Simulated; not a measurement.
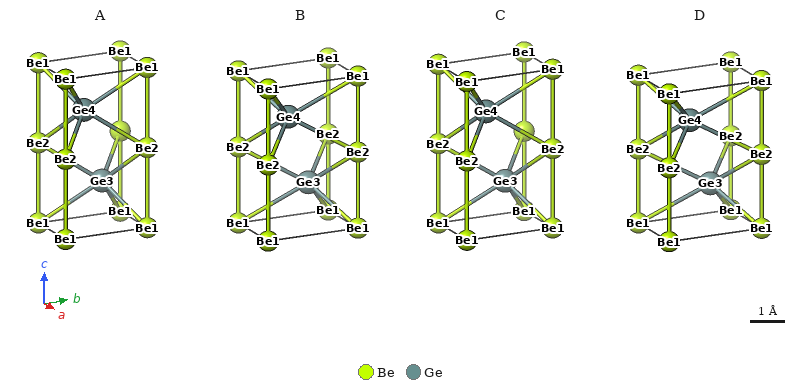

4 geometries from one relaxation of crystalline BeGe (built on the nickel arsenide_194 type) (coarse preliminary run), in shuffled order. The picture is a ball-and-stick view of the cell of the calculation, seen slightly off an axis.

Case: nickel arsenide type (P6_3/mmc, No. 194).

The calculation used DFT PBE, scalar-relativistic, plane waves, PAW. Set-up: plane-wave cutoff 420 eV; k-point mesh 6 × 6 × 4; occupations gaussian; smearing width 0.1 eV; no spin polarisation; cell and atoms relaxed; force threshold 0.04 eV/Å; at most 70 steps.

Q: Order the frames from highest to lowest energy.

A: A, C, B, D. They are steps 0, 1, 2, 7, at +258 meV per atom, +106 meV per atom, +22.7 meV per atom relative to the last. Over 5 accepted moves (7 points after the start) the energy falls by 258 meV per atom. All forces vanish by symmetry, so only the cell relaxes. The pressure goes from 21.94 to 0.14 GPa. At 2 points the geometry stayed and the basis and grid were re-selected for the new cell (energy shift of 4.5 meV per atom at most each time). No atom moves by more than 0.005 Å relative to the cell. The volume changes by +17.8 %, with a = b 3.354 → 3.792 Å (+13.0 %), c 4.792 → 4.419 Å (−7.8 %). Some distances before and after: Be1–Be2 2.396 → 2.209 Å, Be1–Ge3 2.277 → 2.452 Å. Among the angles between lasting bonds that change: Be1–Ge3–Be1 94.9° → 101.3°, Be1–Ge3–Be2 129.7° → 127.0°. The space group stays P6_3/mmc (No. 194). The run took 12 s on 1 thread of Arm Neoverse V1, on a shared host, peak memory 0.32 GiB.
